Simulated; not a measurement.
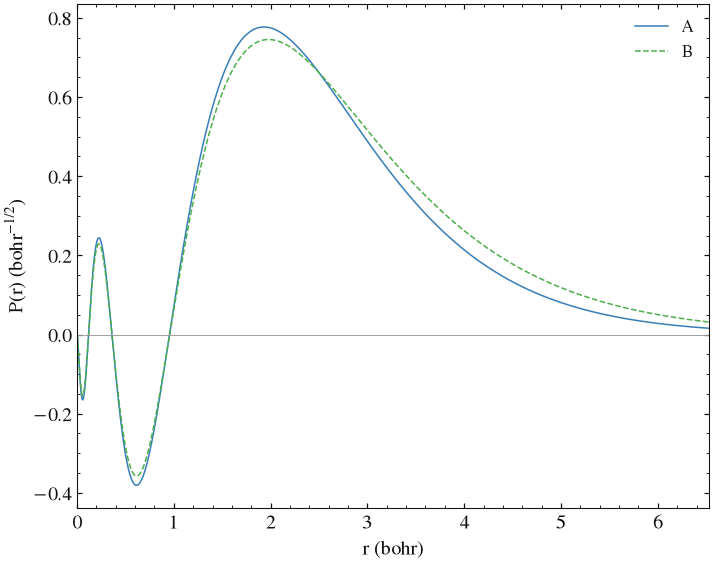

Two charge states of iodine were computed: I²⁺ in [Kr] 4d10 5s2 5p3 (5p: 2 up, 1 down); I⁺ in [Kr] 4d10 5s2 5p4 (high spin). Computed with the in-house radial solver: scalar-relativistic Kohn-Sham, r2SCAN, spin-polarised, spherical densities, finite nucleus.

The plot shows P(r) = r R(r) of the 5p down orbital in both runs (large components where relativistic).

Q: Which curve belongs to which run?

Answer: A is I²⁺ in [Kr] 4d10 5s2 5p3 (5p: 2 up, 1 down) (⟨r⟩ = 2.21 bohr, eigenvalue −24.1 eV); B is I⁺ in [Kr] 4d10 5s2 5p4 (high spin) (⟨r⟩ = 2.33 bohr, eigenvalue −14.5 eV). Fewer electrons screen less, so the orbital shrinks.

Cost: of two timed runs behind this, the shorter took 0.19 s of wall time and the longer 0.2 s, on one thread (processor not recorded).
